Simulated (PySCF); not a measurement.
Pd³⁺: atomic calculation

Pd³⁺, configuration 1s2 2s2 2p6 3s2 3p6 3d10 4s2 4p6 4d7, multiplicity 4. Computed at this level: unrestricted PBEsol, aug-cc-pVTZ-PP with ECP28, scalar-relativistic core potential (PySCF).

## Input
```python
from pyscf import gto, scf, dft, mp, cc
mol = gto.M(atom="Pd 0 0 0", charge=3, spin=3, symmetry="D2h",
            basis="aug-cc-pVTZ-PP",
            ecp="aug-cc-pVTZ-PP")
mf = dft.UKS(mol, xc="PBEsol")
mf.irrep_nelec = {'Ag': (3, 2), 'B1g': (1, 1), 'B2g': (1, 0), 'B3g': (1, 0), 'B1u': (1, 1), 'B2u': (1, 1), 'B3u': (1, 1)}
mf.kernel()
```

The script is an equivalent of what the driver set up; the driver started from orbitals of its own, so the log can be shorter than this script's would be, and it computed the properties (radii, ⟨L²⟩, response) afterwards. It held the occupations shell by shell, which the script's counts by irreducible representation don't always enforce.

Hardware: 1 CPU thread, shared host.

## The program's output (extracts)
```
damping factor = 0
level_shift factor = 0
DIIS = <class 'pyscf.scf.diis.CDIIS'>
diis_start_cycle = 1
diis_space = 10
diis_damp = 0
SCF conv_tol = 1e-09
SCF conv_tol_grad = None
number electrons alpha = 9  beta = 6
XC functionals = PBEsol
    J. P. Perdew, A. Ruzsinszky, G. I. Csonka, O. A. Vydrov, G. E. Scuseria, L. A. Constantin, X. Zhou, and K. Burke.,  Phys. Rev. Lett. 100, 136406 (2008)
    J. P. Perdew, A. Ruzsinszky, G. I. Csonka, O. A. Vydrov, G. E. Scuseria, L. A. Constantin, X. Zhou, and K. Burke.,  Phys. Rev. Lett. 100, 136406 (2008)
cycle= 1 E= -125.018784850134  delta_E= -0.00418  |g|= 0.0453  |ddm|= 0.108
cycle= 2 E= -125.018967106651  delta_E= -0.000182  |g|= 0.0375  |ddm|= 0.0376
cycle= 3 E= -125.01927781708  delta_E= -0.000311  |g|= 0.000514  |ddm|= 0.0179
cycle= 4 E= -125.019277891261  delta_E= -7.42e-08  |g|= 6.08e-05  |ddm|= 0.000299
cycle= 5 E= -125.01927789224  delta_E= -9.79e-10  |g|= 1.61e-06  |ddm|= 3.13e-05
converged SCF energy = -125.01927789224  <S^2> = 3.7507599  2S+1 = 4.0003799
```

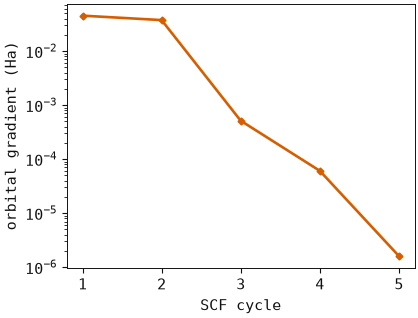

*Convergence: orbital gradient against the SCF cycle.*

The residual falls at every step. It goes from 0.045 to 1.6×10⁻⁶ in 5 steps.

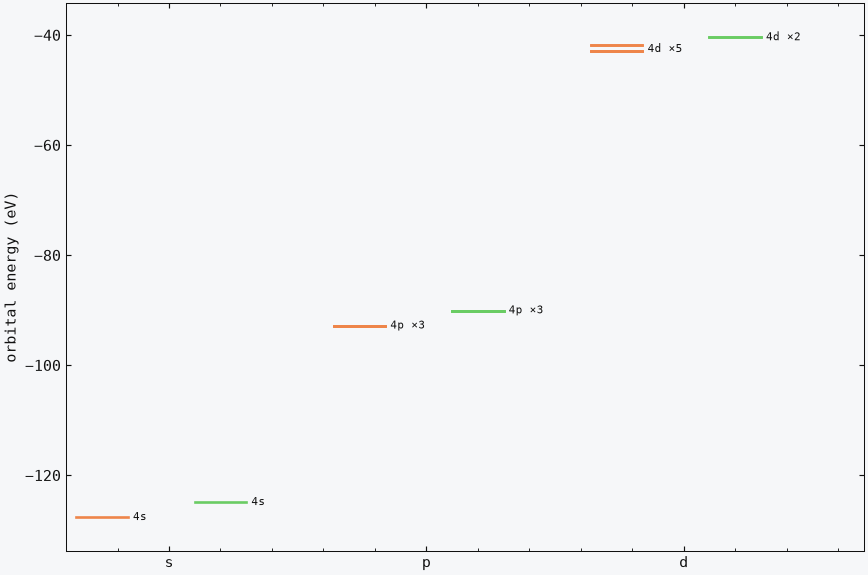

*Orbital energies of the mean field, from the top down to −127.6 eV, by angular momentum, α spin at the left of each column and β at the right; ×n counts the orbitals under one label.*

The highest filled orbital is 4d β at −40.3 eV, the lowest empty one d β at −39.5 eV.

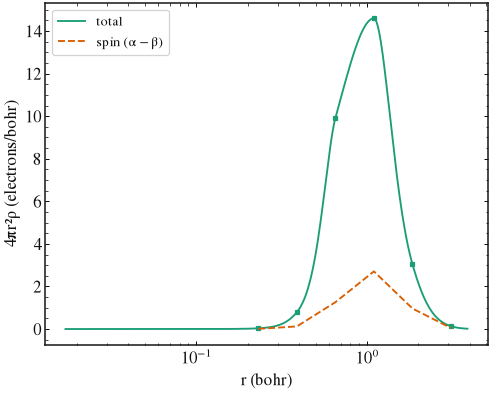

*Spherically averaged radial density 4πr²ρ of the mean field (valence electrons alone, under a core potential) and its spin part; markers are the stored points, which are sparse, and the line is a monotone interpolation between them.*

The largest stored value is 14.6 electrons/bohr at r = 1.1 bohr. Root-mean-square radii of the shells: 4s 1.01, 4p 1.10, 4d 1.42 bohr.

## Key numbers

- outcome: converged
- total energy (valence electrons, under a core potential): −125.019278 hartree
- ⟨S²⟩: 3.751
- ⟨L²⟩: 12.01
- SCF iterations: 5
- CPU time: 1.1 s (integrals apart)
